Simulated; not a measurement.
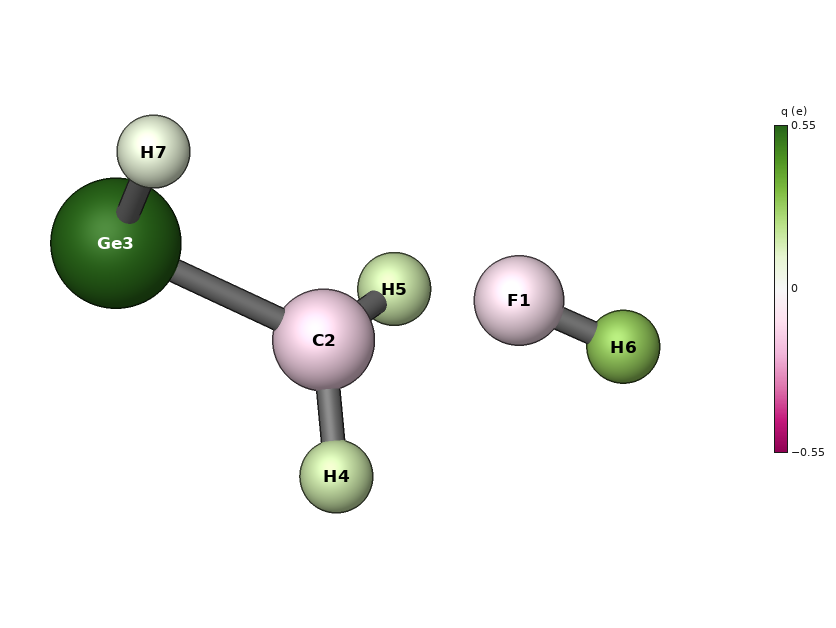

Atoms are coloured by their Mulliken charges. The species has charge +1 and is a spin singlet. The computed structure is the end point of a PBE-D4/def2-SVP optimisation. No frequency run is at hand to confirm it as a minimum. Method: RKS PBE-D4/def2-SVP.

List the Mulliken charges.

| atom | value (e) |
| --- | --- |
| F1 | −0.10 |
| C2 | −0.13 |
| Ge3 | 0.54 |
| H4 | 0.16 |
| H5 | 0.16 |
| H6 | 0.29 |
| H7 | 0.08 |

Mulliken values depend strongly on the basis set and can even reverse the polarity of a bond.

Run time: the run behind this (7 atoms in its input) took 17 s of wall time on 2 threads of Intel Xeon Platinum 8488C. The host was shared, so the time is rough. The program was a development build.
